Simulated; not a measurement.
# Hf (sc type): how the settings move a single-point run

How sensitive is a single-point run of Hf (sc type) to its settings? A reference run comes first, then one run with altered input.

Method: reference: DFT, LDA, all-electron PAW with datasets made for the crystal, scalar-relativistic.

1 further run of the same task is left out (it didn't finish). Runs told in other sessions of the task aren't counted.

## 1. The system as given

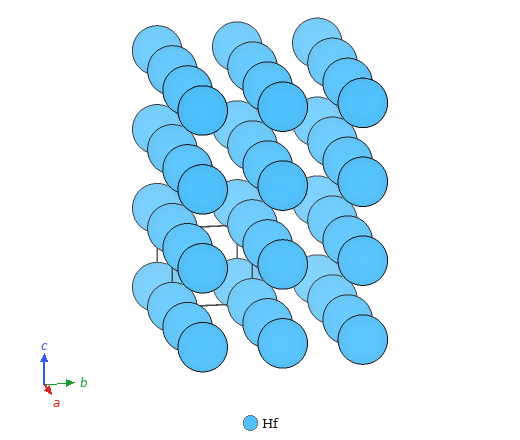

The starting structure, seen slightly off an axis (hafnium blue). 3×2×3 cells are drawn. Atoms on the faces are drawn again on the opposite ones.

As a file:

```
CELL_PARAMETERS angstrom
2.82380 0.00000 0.00000
0.00000 2.82380 0.00000
0.00000 0.00000 2.82380
ATOMIC_POSITIONS crystal
Hf 0.00000 0.00000 0.00000
```

## 2. The reference run

The input, input.yaml:

```yaml
crystal:
  lattice:
    - [2.8238009243, 0.0, 0.0]
    - [0.0, 2.8238009243, 0.0]
    - [0.0, 0.0, 2.8238009243]
  atoms:
    - { symbol: Hf, position: [0.0, 0.0, 0.0] }
kpoints:
  mp_grid: { grid: [15, 15, 15] }
scf:
  occupations: { method: fermi_dirac, width: 0.1 }
hamiltonian:
  xc: lda
  pseudopotentials: { kind: all_electron, datasets: crystal }
output:
  forces: true
  stress: true
  eigenvalues: true
```

Launch:

```sh
$ dft run input.yaml --threads 1 --pin off --max-ram 2048MiB --backend cpu --events-out ev --progress --plain --runs-dir out
```

From the output:

```text
[...]
Basis set: ecut = 400 eV, 437 PW (Γ)
[...]
k-points: 120 of 3375
[...]
SCF iter   1: F=—  HF=-410004.945125 eV  |F-HF|=—  |Δ(HF+E_count)|=         —  Δρ=2.58e-2  dr2=1.09e-1  ethr=4.49e-4  ⟨swp⟩=3.2  Hψ=10852  notcnv=0
preconditioner: auto → none  [metal: Δε(μ)=0.019 eV  Ē_g=19.538 eV  σ=0.100 eV  W_gap=0.05  n_scr=6 (ndim 8)  ℏωp=38.3 eV  f_vac=0.000  D(μ)=1.70/eV (n_scr^D=18)  sad-step TF]
SCF iter   2: F=—  HF=-410004.915525 eV  |F-HF|=—  |Δ(HF+E_count)|=   2.96e-2  Δρ=1.62e-2  dr2=4.41e-2  ethr=4.20e-4  ⟨swp⟩=2.0  Hψ=3812  notcnv=0
[...]
SCF iter   8: F=—  HF=-410004.907763 eV  |F-HF|=—  |Δ(HF+E_count)|=   1.85e-7  Δρ=3.59e-6  dr2=2.41e-9  ethr=6.49e-10  ⟨swp⟩=3.0  Hψ=4021  notcnv=0
SCF iter   9: F=-410004.907763 eV  HF=-410004.907763 eV  |F-HF|=5.82e-11  |Δ(HF+E_count)|=   2.44e-9  Δρ=4.91e-7  dr2=2.42e-11  ethr=9.29e-12  ⟨swp⟩=3.0  Hψ=5099  notcnv=0
[...]
SCF converged after 9 iterations
Free energy (F): -410004.907763 eV
[...]
E sigma→0 (E₀):  -410004.880919 eV
[...]
Fermi energy:    19.262491 eV
[...]
  P = ⅓ Tr σ = 0.0246 GPa (0.246 kbar)
[...]
```

Run time: 11 s. Hardware: 1 thread of Arm Neoverse V1, shared host; peak memory 0.44 GiB.

## 3. Variant: lower_state_search standard

Edit input.yaml of step 2 so:

```diff
@@ -11,2 +11,3 @@
   occupations: { method: fermi_dirac, width: 0.1 }
+  lower_state_search: standard
 hamiltonian:
```

Launch:

```sh
$ dft run input.yaml --threads 1 --pin off --max-ram 2048MiB --backend cpu --events-out ev --progress --plain --runs-dir out
```

Standard output:

```text
hamiltonian.pseudopotentials.datasets: crystal makes datasets for this crystal and solves the spheres of its atoms anew in each pass: cutoff 400.0 eV, the density's 1600.0 eV; for an error of 0.50 meV an atom under PBE, 0.5 meV for the cell; an energy difference from a run of another recipe may be off by several times the error for the cell, under r2SCAN by more, where some 0.1 meV an atom stays at smaller errors; Hf in spheres of 1.376 Å, 26 of its electrons in bands
band count auto-derived: 18 (N_el = 26.0; filled up to band 13; 17 by the electrons, moments and atoms)
Engine: dft
Pseudopotentials: kind: all_electron
Pseudopotential: Hf, paw, valence charge 26, recommended cutoff 400 eV (normal), Koelling and Harmon's equation, gaussian nucleus
Functional definition: SPW92
  exchange = slater_x
  correlation = pw_c
Crystal: 1 atoms, lattice volume = 22.517 Å³
Basis set: ecut = 400 eV, 437 PW (Γ)
Bands: 18, of which v1, the nominal top of the filled ones, is band 13 counted from 1 (12 counted from 0)
Symmetry: 48 space group operations
Space group: Pm-3m (ITA 221), of the structure as read, at distance tolerance 2.8e-5 Å
k-points: 120 of 3375
Non-local potential: Hf, projectors of the file, l = 0: 2, l = 1: 2, l = 2: 1, l = 3: 2
PAW form: soft (Blöchl's): semilocal exchange-correlation on the pseudo side does not see the compensation charge
PAW one-centre angular grid: Hf, 590 points (default); XC on its mesh's 1825 points in the sphere
Initial density: superposition of atomic densities (neutral atoms: chi_scale 0, normalization atom)
Initial wavefunctions: pseudopotential atomic-orbital guess
Functional: x = slater, c = lda
iter 1 solved again at ethr=4.49e-4 eV; its pass at ethr=1.00e-1 eV (dr2=1.17e-1 eV) is discarded
SCF iter   1: F=—  HF=-410004.945125 eV  |F-HF|=—  |Δ(HF+E_count)|=         —  Δρ=2.58e-2  dr2=1.09e-1  ethr=4.49e-4  ⟨swp⟩=3.2  Hψ=10852  notcnv=0
preconditioner: auto → none  [metal: Δε(μ)=0.019 eV  Ē_g=19.538 eV  σ=0.100 eV  W_gap=0.05  n_scr=6 (ndim 8)  ℏωp=38.3 eV  f_vac=0.000  D(μ)=1.70/eV (n_scr^D=18)  sad-step TF]
SCF iter   2: F=—  HF=-410004.915525 eV  |F-HF|=—  |Δ(HF+E_count)|=   2.96e-2  Δρ=1.62e-2  dr2=4.41e-2  ethr=4.20e-4  ⟨swp⟩=2.0  Hψ=3812  notcnv=0
SCF iter   3: F=—  HF=-410004.906736 eV  |F-HF|=—  |Δ(HF+E_count)|=   8.79e-3  Δρ=4.86e-3  dr2=4.50e-3  ethr=1.70e-4  ⟨swp⟩=3.0  Hψ=6191  notcnv=0
iter 4 solved again at ethr=3.97e-7 eV; its pass at ethr=1.73e-5 eV (dr2=1.03e-4 eV) is discarded
SCF iter   4: F=—  HF=-410004.907730 eV  |F-HF|=—  |Δ(HF+E_count)|=   9.94e-4  Δρ=1.03e-3  dr2=1.03e-4  ethr=3.97e-7  ⟨swp⟩=2.0  Hψ=9106  notcnv=0
SCF iter   5: F=—  HF=-410004.907766 eV  |F-HF|=—  |Δ(HF+E_count)|=   3.65e-5  Δρ=1.94e-4  dr2=6.19e-6  ethr=3.97e-7  ⟨swp⟩=3.0  Hψ=5245  notcnv=0
SCF iter   6: F=—  HF=-410004.907763 eV  |F-HF|=—  |Δ(HF+E_count)|=   3.00e-6  Δρ=5.65e-5  dr2=4.52e-7  ethr=2.38e-8  ⟨swp⟩=3.0  Hψ=6127  notcnv=0
SCF iter   7: F=—  HF=-410004.907763 eV  |F-HF|=—  |Δ(HF+E_count)|=   2.70e-7  Δρ=3.27e-5  dr2=1.69e-7  ethr=1.74e-9  ⟨swp⟩=3.0  Hψ=4652  notcnv=0
SCF iter   8: F=—  HF=-410004.907763 eV  |F-HF|=—  |Δ(HF+E_count)|=   1.85e-7  Δρ=3.59e-6  dr2=2.41e-9  ethr=6.49e-10  ⟨swp⟩=3.0  Hψ=4021  notcnv=0
SCF iter   9: F=-410004.907763 eV  HF=-410004.907763 eV  |F-HF|=5.82e-11  |Δ(HF+E_count)|=   2.44e-9  Δρ=4.91e-7  dr2=2.42e-11  ethr=9.29e-12  ⟨swp⟩=3.0  Hψ=5099  notcnv=0
SCF 1 converged in 9 iterations: F = -410004.907763 eV  dr2 = 2.42e-11
  Residual-converged pass: ⟨swp⟩=2.0  Hψ=2412  notcnv=0  max |occ|·‖R‖ = 3.6e-6 eV (tolerance 3.7e-6 eV)  dr2=2.33e-11  dr2_onsite=2.15e-10  max |Δocc| = 7.9e-12
SCF converged after 9 iterations
Free energy (F): -410004.907763 eV
Harris-Foulkes:  -410004.907763 eV  (|F-HF|=5.82e-11)
Internal energy: -410004.854075 eV  (E = F + TS)
E sigma→0 (E₀):  -410004.880919 eV
Entropy (-TS):   -0.053688 eV (-53.688 meV/atom)
Past the cutoff: the bands carry plane waves up to 1.75 times it, of which those up to 1.5 times it add -0.000659 eV an atom, each by itself; the spheres take 0.000520 eV an atom off the energy for waves past 1.75 times it
By the cutoff:   a pressure is off by up to 0.008 GPa (1.2 times the spheres' own share and the shells' term, over an atom's volume, and 0.004 GPa: a bound that held against runs at twice the plane waves)
Past the cutoffs: a stress includes 0.0016 GPa for waves and charges beyond them, in addition to the slope of what the spheres take
In the spheres:  the bands' charges fall short by 4.8e-7 e at most (sound up to 1e-3)
Fermi energy:    19.262491 eV
--- Per-component energies (eV) ---
  The terms above E_closure are by the made datasets' own strengths, without shells solved beside the bands.
--- Forces (eV/Å), atoms counted from 1 ---
  atom   1  Hf     0.00000000     0.00000000    -0.00000000
  max |Σ_I F_I| component: 2.47e-32 eV/Å
--- Stress (GPa, compression-positive) ---
        0.024639       0.000000       0.000000
        0.000000       0.024639       0.000000
        0.000000       0.000000       0.024639
  P = ⅓ Tr σ = 0.0246 GPa (0.246 kbar)
--- Band table (eV; the first three rows and the last of 120) ---
  k-point 0: bands = ["-42.2398", "-10.3708", "-10.3708", "-10.3708", "7.8235", "7.8235", "7.8235", "7.8765", "7.8847", "7.8847", "7.8847", "12.5657", "17.6042", "17.6042", "26.3343", "26.3343"]
  k-point 1: bands = ["-42.2360", "-10.4288", "-10.3660", "-10.3660", "7.8218", "7.8252", "7.8252", "7.8758", "7.8784", "7.8860", "7.8860", "12.6960", "17.6419", "17.7350", "26.0554", "26.0554"]
  k-point 2: bands = ["-42.2253", "-10.5901", "-10.3522", "-10.3522", "7.8172", "7.8297", "7.8297", "7.8617", "7.8738", "7.8900", "7.8900", "13.0641", "17.7505", "18.1096", "25.3790", "25.3790"]
  k-point 119: bands = ["-41.9849", "-11.2628", "-11.2609", "-11.2609", "7.8023", "7.8346", "7.8347", "7.8347", "7.8945", "7.8945", "7.8953", "17.6731", "17.7580", "17.7580", "26.5961", "28.4221"]
```

Run time: 12 s. Hardware: 1 thread of Arm Neoverse V1, shared host; peak memory 0.43 GiB.

The changed input (search for lower states) leaves the energy the same to the digits printed.

## 4. Side by side

```csv
run,ending,energy change,pressure (GPa),gap (eV),force (eV/Å),cycles,time
reference,converged,0,0.0,0.00,0.00,9,11 s
1: lower_state_search standard,converged,0.0 meV/atom,0.0,0.00,0.00,9,12 s
```

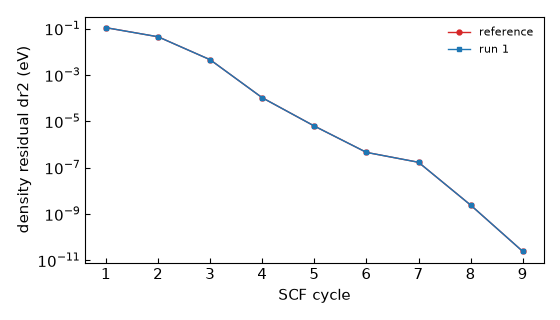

Residual by cycle in the longest SCF loop of each run; runs are numbered as in the table.

What this shows: The changed input (search for lower states) leaves the energy the same to the digits printed.
